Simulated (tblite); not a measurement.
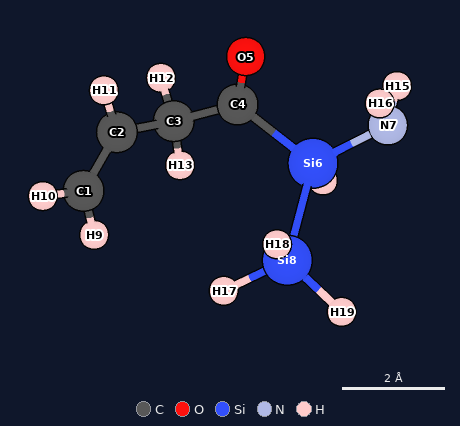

This is the input geometry for a relaxation of C4H11NOSi2. The picture is a ball-and-stick view, seen at a tilt.

Level of theory: GFN2-xTB geometry optimisation, gas phase (tblite).

```xyz
19

C    -2.9314    0.2723    0.0216
C    -2.0662    0.4216   -0.9879
C    -0.9550   -0.5600   -1.2848
C     0.3718    0.1438   -1.1533
O     0.7376    1.0985   -1.8026
Si    1.6009   -0.5114    0.1393
N     3.2144    0.0291   -0.1678
Si    0.7758    0.1637    2.2093
H    -2.9153   -0.5805    0.6958
H    -3.7163    1.0203    0.1933
H    -2.1357    1.2906   -1.6258
H    -1.0597   -0.9082   -2.3210
H    -1.0250   -1.4400   -0.6354
H     1.6807   -1.9940    0.0777
H     3.5205   -0.3670   -1.0458
H     3.1708    1.0314   -0.3372
H    -0.5928   -0.4043    2.4020
H     0.6871    1.6367    2.2938
H     1.6281   -0.3334    3.3214
```

Question: What does the optimiser find from here?

Answer: H16 moves most after the best rigid fit: 1.52 Å. By element the largest moves are H 1.52 Å, C 0.53 Å, O 0.46 Å, N 0.38 Å, Si 0.36 Å. Among the contacts that change: Si8–H17 1.494 → 1.466 Å, C1–H10 1.098 → 1.076 Å, C4–Si6 1.900 → 1.920 Å, C2–C3 1.512 → 1.495 Å. Among the angles between lasting bonds that change: Si6–N7–H16 107.3° → 122.7°, C4–Si6–N7 112.0° → 100.7°, Si6–N7–H15 108.3° → 118.2°. Among other motions, groups turn about Si6–Si8 by about 40°, C3–C4 by about 35°. Over 223 geometry steps the energy falls by 0.293 eV. Cost: 1.6 s on 1 thread of Arm Neoverse V2, on a shared host.

Step by step:

```
step  E − E(0), eV
   0        0.0000
   1       -0.0734
   2       -0.1297
   3       -0.1461
   4       -0.1582
   5       -0.1665
   6       -0.1728
   7       -0.1784
   8       -0.1825
   9       -0.1855
  10       -0.1883
  21       -0.2101
  32       -0.2196
  44       -0.2236
  55       -0.2272
  66       -0.2333
  77       -0.2386
  88       -0.2491
 100       -0.2628
 111       -0.2705
 122       -0.2758
 133       -0.2811
 145       -0.2846
 156       -0.2858
 167       -0.2875
 178       -0.2888
 189       -0.2910
 201       -0.2916
 212       -0.2925
 223       -0.2931
```

The structure at the end:

```xyz
19

C    -2.5131    0.0498    0.2657
C    -1.9111    0.4268   -0.8484
C    -0.9984   -0.4452   -1.6500
C     0.4171    0.0434   -1.3902
O     0.9517    0.8472   -2.1204
Si    1.3171   -0.5774    0.1878
N     2.9515   -0.2420   -0.2245
Si    0.5518    0.4266    2.1260
H    -2.4094   -0.9486    0.6572
H    -3.1517    0.7160    0.8191
H    -2.0291    1.4341   -1.2250
H    -1.2264   -0.3476   -2.7136
H    -1.0866   -1.4853   -1.3368
H     1.1584   -2.0456    0.1723
H     3.1294    0.3497   -1.0209
H     3.6772   -0.1511    0.4648
H    -0.3345   -0.4614    2.8837
H    -0.1763    1.6820    1.9220
H     1.6728    0.7375    3.0239
```

The end point in the same view:

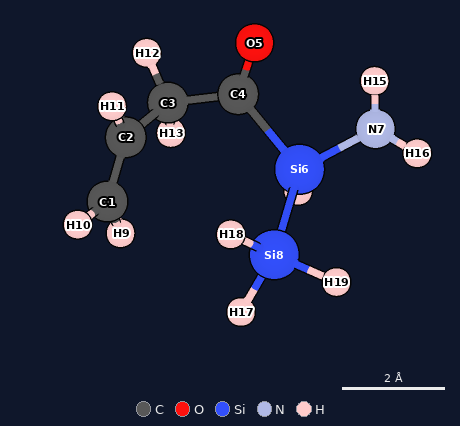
